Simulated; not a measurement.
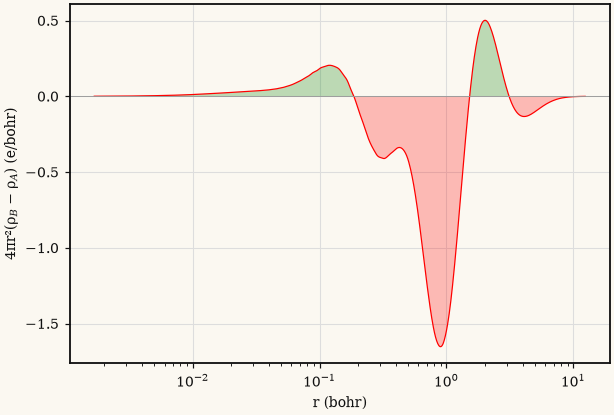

Two charge states of zinc were computed: Zn in [Ar] 3d9 4s2 4p1 (open shells shared over both j by 2j + 1); Zn⁺ in [Ar] 3d7 4s2 4p2 (open shells shared over both j by 2j + 1). Theory: Dirac Kohn-Sham, PBE, spin-unpolarised, spherical densities, finite nucleus (computed with the in-house radial solver).

The plot shows the radial density of run B less that of run A; on the logarithmic r axis, areas aren't charges.

**Which run is A and which is B? Where does the charge move?**

A is Zn in [Ar] 3d9 4s2 4p1 (open shells shared over both j by 2j + 1); B is Zn⁺ in [Ar] 3d7 4s2 4p2 (open shells shared over both j by 2j + 1). B holds 0.48 electrons more than A where the difference is positive (most at r = 2.0 bohr) and 1.5 electrons fewer where it is negative (most at r = 0.90 bohr), a net change of −1. The energy of B less that of A is 54.9 eV.

Timing: of two timed runs behind this, the shorter needed 0.1 s of wall time and the longer 0.12 s, on one thread (processor not recorded).
